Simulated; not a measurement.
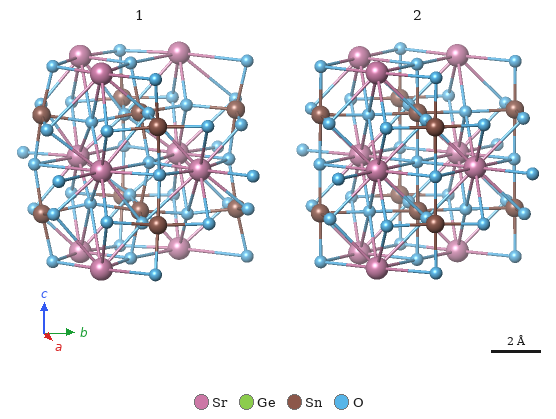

Two geometries of a defect cell of composition Sr7GeSn7O24, drawn at one scale. One is the start of a relaxation, the other its converged end. Style: ball-and-stick. Shown: the atoms within 5.8 Å of the atom that moves most (axes of the cell of the calculation), slightly off an axis.

Theory: DFT, PBEsol, PAW, plane waves. Settings: plane-wave cutoff 420 eV; k-point mesh 1 × 1 × 1; mesh shifted by (0.25, 0.25, 0.25); no spin polarisation; atoms relaxed in a fixed cell; force threshold 0.03 eV/Å; at most 80 steps.

Which one is relaxed?

Structure 1 is the relaxed one. The energy falls by 2.703 eV per cell of the calculation in 13 geometry steps. The largest force component goes from 2.3 to 0.029 eV/Å. The largest moves, 0.49 Å, are those of O atoms. Largest moves by element: O 0.49 Å, Sr 0.18 Å, Sn 0.07 Å, Ge 0.05 Å. The cell doesn't change. Among the contacts that change: O–Sr 2.852 → 3.460 Å, O–Sr 2.844 → 3.432 Å, O–Sr 2.842 → 3.371 Å, O–Sr 2.858 → 3.335 Å. Among the angles between lasting bonds that change: Sn–O–Sn 178.3° → 153.9°, Sn–O–Sn 177.1° → 154.1°, Sn–O–Sn 178.0° → 155.2°.

Limits of the set-up: the periodic images lie only 8.1 Å apart, so the values are limited by the cell's size.

Time and hardware: the PBEsol relaxation behind this (39 atoms in its input) needed 18 s of wall time on one NVIDIA GB300 GPU, with 8 threads of Arm Neoverse V2. Command: `dft run in.yaml --threads 8 --pin off --max-ram 118750MiB --runs-dir r --events-out ev --progress --plain --backend cuda --devices 0,`. The host was shared, so the time is rough. The program was a development build.
